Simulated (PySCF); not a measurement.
# Geometry relaxation of C₂H₉Si₂

C₂H₉Si₂, multiplicity 2, SMILES C[Si](C)[SiH3], computed with PBE0-D3(BJ)/def2-SVP geometry optimisation, gas phase (PySCF 2.14.0).

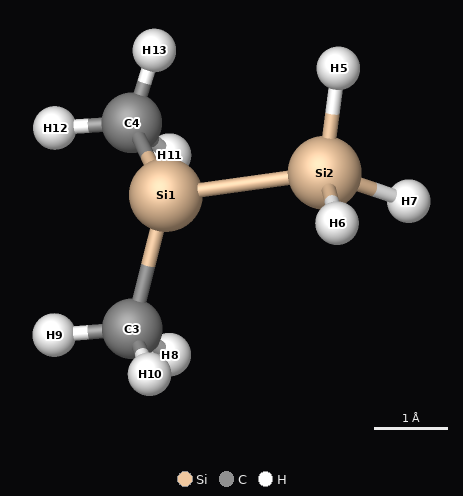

The structure as given in the input (ball-and-stick view, seen at a tilt; atoms are numbered from 1 in the order of the input). Bond lengths as drawn: C–H 1.05 to 1.12 Å, C–Si 1.92 to 1.93 Å, H–Si 1.46 to 1.47 Å and Si–Si 2.32 Å.

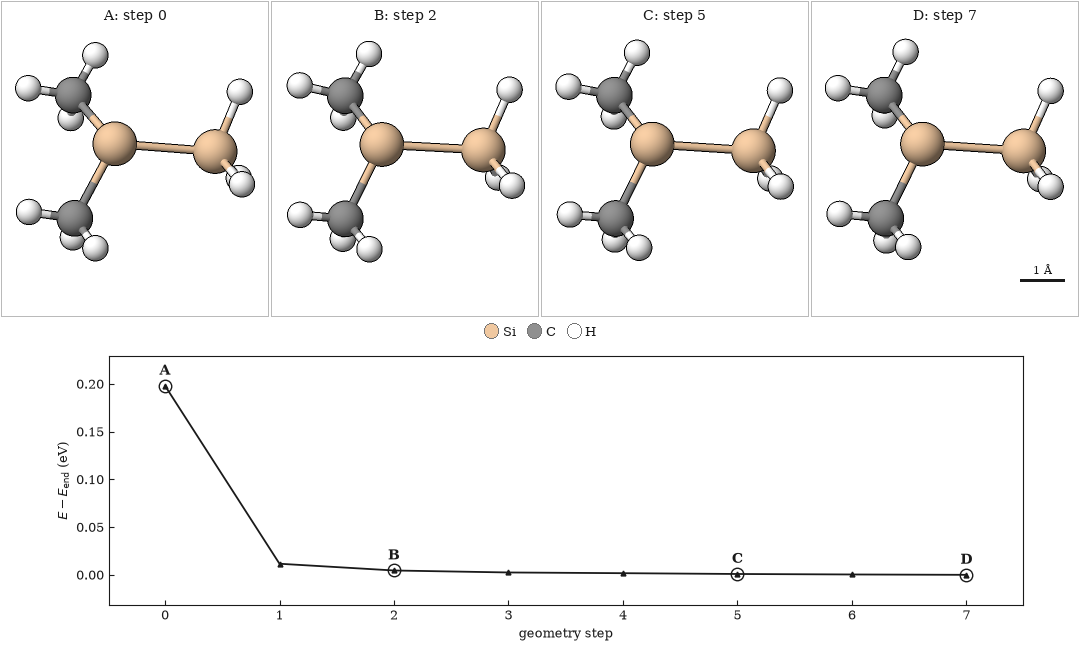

Frames of the relaxation (ball-and-stick view, seen at a tilt) above the curves, on which the letters mark them (steps are counted from 0).

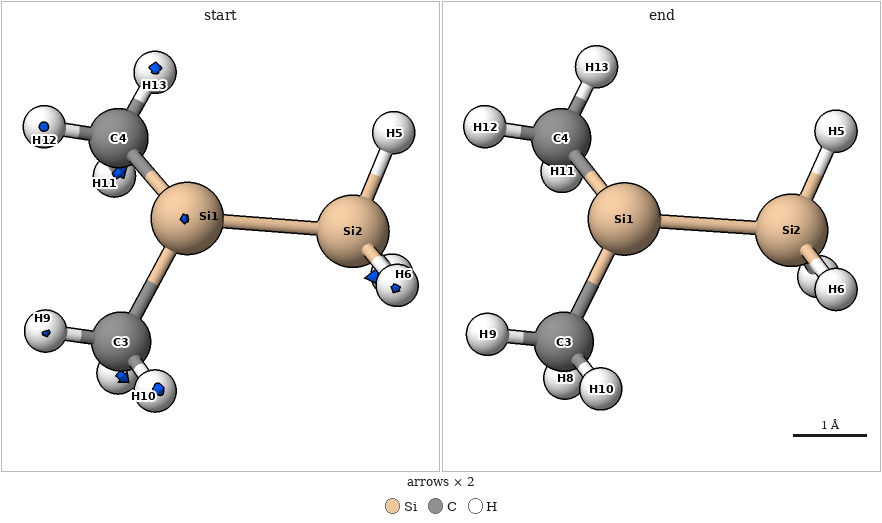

Before (left) and after (right) the relaxation, at one scale (ball-and-stick view, seen at a tilt). The blue arrows give the displacements, magnified 2 times. H7 moves most after the best rigid fit: 0.21 Å. By element the largest moves are H 0.21 Å, Si 0.06 Å, C 0.03 Å. Among the contacts that change: C4–H13 1.047 → 1.100 Å, C3–H10 1.061 → 1.100 Å, Si1–C3 1.928 → 1.889 Å, Si1–C4 1.924 → 1.889 Å. Among the angles that change: Si1–Si2–H7 122.4° → 113.9°, C3–Si1–C4 107.2° → 111.2°, H12–C4–H13 111.7° → 108.1°. After 7 geometry steps the energy has fallen by 0.198 eV. The largest force component goes from 2.4 to 0.014 eV/Å. (Atoms are counted from 1 in the order of the input.)

The input and output of the run follow.

### The input
```
{"job": {"xc": "PBE0", "basis": "def2-SVP", "d3": "d3bj", "grid": 2, "kind": "geom", "shake": 0.01}, "charge": 0, "multiplicity": 2}
Si     0.345013    -0.441949    -0.311838
Si    -0.355746     1.385680    -1.563522
C     -1.101429    -1.492041     0.411507
C      1.522706    -0.011768     1.147564
H      0.846772     2.053229    -2.088701
H     -1.120036     0.899610    -2.713327
H     -1.164038     2.467308    -0.989161
H     -1.596632    -0.942171     1.195928
H     -0.707217    -2.403949     0.879598
H     -1.809199    -1.764719    -0.331099
H      0.943336     0.509895     1.946655
H      1.924024    -0.908558     1.599533
H      2.282655     0.632062     0.824266
```

The first line tells a small driver script what to run in PySCF; the rest is the geometry in Å.

Launched with:
```bash
OMP_NUM_THREADS=1 python <driver script> task.json out
```

### Log
```
step   0  E = -659.99385458  max force = 0.046203
step   1  E = -660.00070591  max force = 0.005108
step   2  E = -660.00096578  max force = 0.001370
step   3  E = -660.00104235  max force = 0.000420
step   4  E = -660.00106979  max force = 0.000544
step   5  E = -660.00110066  max force = 0.000440
step   6  E = -660.00111926  max force = 0.000265
step   7  E = -660.00113307  max force = 0.000274
optimisation converged
```

### Trajectory as extended XYZ (Å, eV, eV/Å), 8 frames, from step=0 to step=7
```
13
Properties=species:S:1:pos:R:3:forces:R:3 step=0 energy=-17959.34755
Si    0.3450   -0.4420   -0.3118   -0.2753  -0.3244   1.0333
Si   -0.3558    1.3857   -1.5635    0.3156  -0.1446   0.0022
C    -1.1014   -1.4920    0.4115    1.7139   0.2277   0.1540
C     1.5227   -0.0118    1.1476   -2.3759  -0.4544   0.2274
H     0.8468    2.0532   -2.0887    0.4632   0.1774  -0.1906
H    -1.1200    0.8996   -2.7133   -0.3292  -0.3046  -0.5147
H    -1.1640    2.4673   -0.9892   -0.3736   0.3269   0.5273
H    -1.5966   -0.9422    1.1959   -0.4348   0.5543   0.5513
H    -0.7072   -2.4040    0.8796    0.0929  -0.1384  -0.0583
H    -1.8092   -1.7647   -0.3311   -0.9750  -0.3746  -0.9915
H     0.9433    0.5099    1.9467    0.1463  -0.1432  -0.3499
H     1.9240   -0.9086    1.5995    0.3880  -0.5557   0.1472
H     2.2827    0.6321    0.8243    1.6439   1.1536  -0.5376
13
Properties=species:S:1:pos:R:3:forces:R:3 step=1 energy=-17959.53398
Si    0.3380   -0.4847   -0.2096    0.0638   0.1095  -0.2241
Si   -0.2479    1.2664   -1.6512   -0.0374  -0.1260   0.0846
C    -1.1450   -1.4664    0.4261   -0.0508   0.0361   0.1386
C     1.4292    0.1373    1.2018    0.0803  -0.2627   0.0189
H     0.9771    1.9397   -2.1856    0.0090   0.0199   0.0434
H    -1.0305    0.7475   -2.8163   -0.0396   0.0133   0.0078
H    -1.0829    2.2873   -0.9319   -0.0012   0.0593  -0.0782
H    -1.6913   -0.8838    1.1902    0.0110  -0.0195  -0.0463
H    -0.8104   -2.4015    0.9016   -0.0002  -0.0232   0.0107
H    -1.8543   -1.7275   -0.3744    0.0697   0.0285  -0.0242
H     0.8369    0.7007    1.9354   -0.0955   0.0866   0.1128
H     1.8929   -0.7171    1.7245   -0.0169   0.0764   0.0185
H     2.2366    0.7898    0.8404    0.0078   0.0016  -0.0623
13
Properties=species:S:1:pos:R:3:forces:R:3 step=2 energy=-17959.54105
Si    0.3444   -0.4836   -0.2156    0.0298   0.0672  -0.0681
Si   -0.2571    1.2642   -1.6497   -0.0239  -0.0384   0.0445
C    -1.1377   -1.4609    0.4277   -0.0101  -0.0196   0.0635
C     1.4306    0.1261    1.2064    0.0039  -0.0704   0.0379
H     0.9698    1.9390   -2.1778    0.0107   0.0097   0.0141
H    -1.0421    0.7459   -2.8142   -0.0137  -0.0029   0.0106
H    -1.0916    2.3003   -0.9517   -0.0033   0.0253  -0.0372
H    -1.6881   -0.8752    1.1844   -0.0005   0.0042  -0.0214
H    -0.8075   -2.3969    0.9062   -0.0081   0.0038  -0.0016
H    -1.8370   -1.7196   -0.3811    0.0127  -0.0040  -0.0180
H     0.8338    0.6956    1.9400    0.0027   0.0033  -0.0242
H     1.8919   -0.7234    1.7357   -0.0075   0.0161   0.0099
H     2.2390    0.7762    0.8407    0.0071   0.0056  -0.0099
13
Properties=species:S:1:pos:R:3:forces:R:3 step=3 energy=-17959.54314
Si    0.3487   -0.4794   -0.2173   -0.0104   0.0177   0.0155
Si   -0.2648    1.2658   -1.6456   -0.0077   0.0195   0.0134
C    -1.1341   -1.4581    0.4272    0.0178  -0.0211  -0.0068
C     1.4353    0.1178    1.2098    0.0104  -0.0014  -0.0033
H     0.9635    1.9416   -2.1715    0.0012  -0.0021  -0.0027
H    -1.0501    0.7403   -2.8067    0.0025  -0.0105   0.0031
H    -1.1023    2.3138   -0.9688   -0.0015   0.0009  -0.0044
H    -1.6922   -0.8679    1.1737   -0.0082   0.0109  -0.0048
H    -0.8074   -2.3918    0.9122   -0.0021   0.0073   0.0035
H    -1.8231   -1.7210   -0.3890   -0.0053  -0.0104  -0.0033
H     0.8379    0.6946    1.9372    0.0067   0.0025  -0.0216
H     1.8888   -0.7308    1.7456   -0.0060  -0.0100   0.0013
H     2.2485    0.7628    0.8441    0.0027  -0.0033   0.0103
13
Properties=species:S:1:pos:R:3:forces:R:3 step=4 energy=-17959.54388
Si    0.3496   -0.4749   -0.2162   -0.0162   0.0015   0.0235
Si   -0.2692    1.2695   -1.6421   -0.0018   0.0280   0.0008
C    -1.1328   -1.4569    0.4252    0.0179  -0.0117  -0.0234
C     1.4395    0.1135    1.2117    0.0057   0.0156  -0.0096
H     0.9585    1.9453   -2.1697   -0.0028  -0.0044  -0.0069
H    -1.0533    0.7351   -2.8002    0.0064  -0.0081  -0.0012
H    -1.1103    2.3215   -0.9762    0.0002  -0.0067   0.0078
H    -1.6992   -0.8632    1.1626   -0.0092   0.0058  -0.0002
H    -0.8067   -2.3865    0.9180    0.0014   0.0064   0.0076
H    -1.8142   -1.7271   -0.3953   -0.0043  -0.0082   0.0030
H     0.8442    0.6982    1.9344    0.0087   0.0008  -0.0104
H     1.8832   -0.7379    1.7511   -0.0072  -0.0115   0.0002
H     2.2593    0.7511    0.8475    0.0012  -0.0077   0.0088
13
Properties=species:S:1:pos:R:3:forces:R:3 step=5 energy=-17959.54472
Si    0.3496   -0.4668   -0.2138   -0.0101  -0.0097   0.0105
Si   -0.2754    1.2771   -1.6371    0.0032   0.0178  -0.0101
C    -1.1313   -1.4553    0.4209    0.0069   0.0037  -0.0226
C     1.4455    0.1078    1.2143   -0.0057   0.0209  -0.0078
H     0.9500    1.9534   -2.1696   -0.0051  -0.0032  -0.0070
H    -1.0566    0.7287   -2.7908    0.0065   0.0002  -0.0042
H    -1.1221    2.3310   -0.9816    0.0019  -0.0099   0.0158
H    -1.7138   -0.8566    1.1419   -0.0066  -0.0028   0.0019
H    -0.8040   -2.3753    0.9302    0.0049   0.0038   0.0095
H    -1.7992   -1.7421   -0.4053    0.0007  -0.0044   0.0062
H     0.8576    0.7075    1.9301    0.0075   0.0007   0.0063
H     1.8692   -0.7503    1.7593   -0.0062  -0.0073   0.0009
H     2.2790    0.7287    0.8525    0.0021  -0.0098   0.0007
13
Properties=species:S:1:pos:R:3:forces:R:3 step=6 energy=-17959.54523
Si    0.3488   -0.4610   -0.2127    0.0001  -0.0107  -0.0049
Si   -0.2789    1.2835   -1.6342    0.0040   0.0017  -0.0111
C    -1.1304   -1.4544    0.4172   -0.0039   0.0104  -0.0091
C     1.4487    0.1041    1.2158   -0.0121   0.0136  -0.0012
H     0.9435    1.9614   -2.1712   -0.0037  -0.0001  -0.0031
H    -1.0585    0.7280   -2.7857    0.0026   0.0065  -0.0037
H    -1.1287    2.3350   -0.9792    0.0020  -0.0068   0.0135
H    -1.7273   -0.8525    1.1237   -0.0026  -0.0056   0.0006
H    -0.8002   -2.3644    0.9422    0.0055   0.0014   0.0067
H    -1.7867   -1.7579   -0.4124    0.0037  -0.0026   0.0043
H     0.8694    0.7177    1.9267    0.0044   0.0016   0.0110
H     1.8538   -0.7597    1.7658   -0.0033  -0.0018   0.0014
H     2.2947    0.7080    0.8549    0.0036  -0.0076  -0.0044
13
Properties=species:S:1:pos:R:3:forces:R:3 step=7 energy=-17959.54560
Si    0.3481   -0.4576   -0.2134    0.0079  -0.0083  -0.0141
Si   -0.2806    1.2889   -1.6324    0.0026  -0.0103  -0.0062
C    -1.1297   -1.4542    0.4137   -0.0102   0.0094   0.0058
C     1.4495    0.1016    1.2161   -0.0116   0.0027   0.0047
H     0.9387    1.9695   -2.1723   -0.0007   0.0027   0.0019
H    -1.0605    0.7335   -2.7838   -0.0022   0.0091  -0.0013
H    -1.1310    2.3353   -0.9703    0.0009  -0.0011   0.0059
H    -1.7404   -0.8495    1.1061    0.0012  -0.0037  -0.0018
H    -0.7954   -2.3530    0.9554    0.0036  -0.0005   0.0018
H    -1.7747   -1.7762   -0.4177    0.0043  -0.0018   0.0005
H     0.8797    0.7293    1.9223    0.0004   0.0025   0.0066
H     1.8365   -0.7669    1.7722    0.0001   0.0025   0.0014
H     2.3081    0.6872    0.8550    0.0036  -0.0031  -0.0052
```

### Summary

- outcome: converged
- total energy: −660.001133 hartree
- ⟨S²⟩: 0.753
- dipole moment: 1.32 D
- point group: Cs
- hardware: 1 CPU thread, shared host
- wall time: 48 s
- peak memory: 0.59 GiB

Hardware: one thread of Intel Xeon 6975P-C. The machine was shared with other jobs.
